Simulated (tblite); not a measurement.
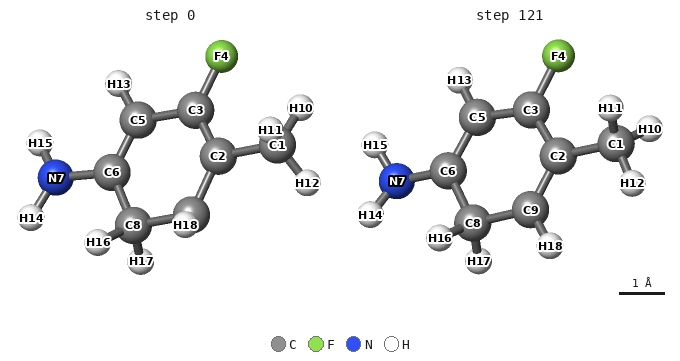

The structure of C7H9FN (multiplicity 2) before (left) and after (right) a relaxation, at one scale.

The picture is a ball-and-stick view, seen at a tilt.

Level of theory: tblite, GFN2-xTB geometry optimisation, gas phase. 

Q: What changed between the two?

A: H18 moves most after the best rigid fit: 0.91 Å. Largest moves by element: H 0.91 Å, N 0.13 Å, C 0.12 Å, F 0.08 Å. Among the contacts that change: C2–C9 1.456 → 1.357 Å, C2–C3 1.315 → 1.409 Å, C3–C5 1.465 → 1.396 Å, C6–N7 1.441 → 1.378 Å. Among the angles between lasting bonds that change: C2–C9–H18 108.8° → 120.2°, C8–C9–H18 107.3° → 116.2°, C3–C2–C9 126.6° → 118.4°. Among other motions, torsion angles change about C1–C2 by about 35°. Over 121 geometry steps the energy falls by 1.576 eV.

Cost: the GFN2-xTB geometry optimisation behind this (18 atoms in its input) took 0.64 s (wall time) on one thread of Arm Neoverse V2, with a peak memory of 0.18 GiB. The host was shared with other jobs.
